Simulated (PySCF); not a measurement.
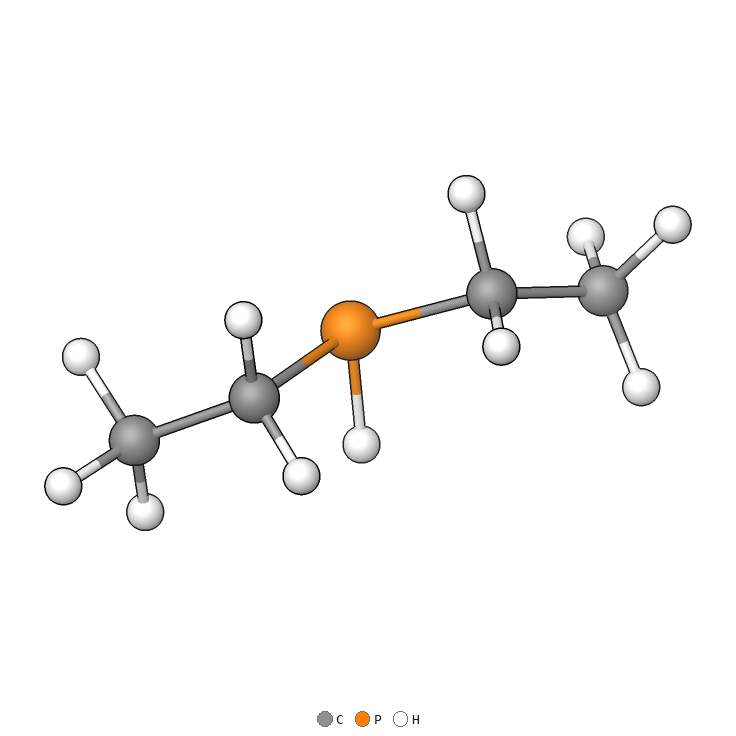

Geometry: a distorted geometry made from a computed GFN2-xTB structure, not a minimum. Method: CAM-B3LYP/def2-SVPD, gas phase (PySCF 2.14.0). Excitations: vertical, linear response.

**Give the lowest vertical singlet excitation at this level.**

6.01 eV.

**What is the dipole moment?**

1.27 D.

**Give the brightest of the 5 lowest singlets at this level.**

7.07 eV.

**Estimate the HOMO energy (Kohn–Sham orbital).**

−7.85 eV.

The TDDFT CAM-B3LYP/def2-SVPD run behind this (16 atoms in its input) needed 32 s of wall time on one thread of Arm Neoverse V1, with a peak memory of 0.89 GiB. The host was shared with other jobs, which can slow a run.
